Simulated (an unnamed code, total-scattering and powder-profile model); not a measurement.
## What does this PDF say?

The sample is crystalline ZnFe2As2. G(r) = 4πr[ρ(r) − ρ₀] is calculated in real space: each pair gives a Gaussian of variance (Ui + Uj)(1 − δ₂/r² + Qbroad²r²) and weight bi bj/⟨b⟩², damped by exp(−(Qdamp r)²/2) and cut at Qmax. Settings: neutron weights, Uiso As 0.0102, Zn 0.0109, Fe 0.011 Å², Qmax 30 Å⁻¹, Qdamp 0.006 Å⁻¹, Qbroad 0.02 Å⁻¹, δ₂ 1 Å², r up to 10.0 Å.

r in Å, G in Å⁻²: 1.00 -0.9, 1.20 -1.0, 1.40 -1.2, 1.60 -1.4, 1.80 -1.6, 2.00 -1.2, 2.20 2.3, 2.40 1.1, 2.60 -1.1, 2.80 1.2, 3.00 3.0, 3.20 -0.1, 3.40 -1.9, 3.60 -1.9, 3.80 -0.8, 4.00 1.8, 4.20 -1.7, 4.40 -1.1, 4.60 1.7, 4.80 -1.0, 5.00 -0.5, 5.20 -0.1, 5.40 1.7, 5.60 2.0, 5.80 -0.6, 6.00 1.1, 6.20 1.6, 6.40 0.1, 6.60 -2.5, 6.80 -3.4, 7.00 -1.4, 7.20 2.6, 7.40 -0.2, 7.60 -0.8, 7.80 2.3, 8.00 1.2, 8.20 1.5, 8.40 0.5, 8.60 -2.3, 8.80 -1.8, 9.00 -0.1, 9.20 0.4, 9.40 -2.4, 9.60 -2.6, 9.80 -0.1, 10.00 6.9

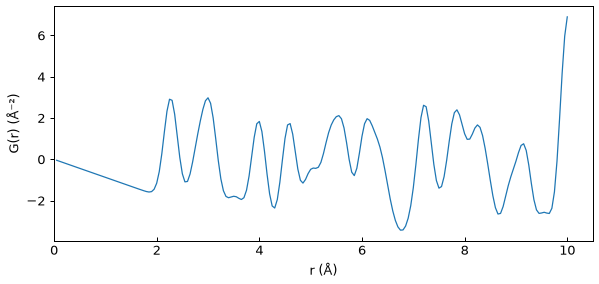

Q: Which pairs make the first peaks, at what distances and how many?

| maximum (Å) | G (Å⁻²) | heaviest pairs near it |
| --- | --- | --- |
| 2.27 | 3.0 | As–Fe 2.267 Å, 4 per As on average |
| 2.99 | 3.0 | Zn–Fe 3.033 Å, 8 per Zn on average; As–Zn 3.049 Å, 4 per As on average |
| 3.98 | 1.9 | As–Fe 4.015 Å, 4 per As on average; Fe–Fe 3.966 Å, 4 per Fe on average; As–As 3.966 Å, 4 per As on average |

Weights bi bj/⟨b⟩² an atom pair: As–As 0.76, As–Zn 0.66, As–Fe 1.09, Zn–Zn 0.57, Zn–Fe 0.94, Fe–Fe 1.57.

Further pairs under 3.3 Å, not among the heaviest above: As–As 2.391 Å, 1 per As; Fe–Fe 2.805 Å, 4 per Fe.

Some elements scatter nearly alike (As and Zn), so their split among the neighbours comes from the model, not from G(r).

Below the shortest distance G follows −4πρ₀r with ρ₀ = 0.0692 Å⁻³, a slope of -0.870 Å⁻³. The cut at Qmax adds ripples of period 2π/Qmax = 0.21 Å.

The structure:

Space group I4/mmm (no. 139), a = 3.9664 Å, c = 9.1794 Å.

```
site  atom    x    y       z
  4e    As  1/2  1/2  0.1303
  2a    Zn    0    0       0
  4d    Fe    0  1/2     1/4
```

A made-up structure: cell and coordinates come from a PBEsol relaxation of a made-up starting structure.

Run time: 3.2 min on 4 threads of Arm Neoverse V2, shared host (unnamed code, cell relaxation, PBEsol, spin-polarised, ZnFe2As2, 5 atoms, k-mesh 11×11×11, cutoff 420 eV).

[Logs are printed without paths, hosts, clocks, repeated set-up lines and the standing remarks that a program may print on its own settings, such as how far it seeks lower states.]

[A formula made up here can match a known compound.]
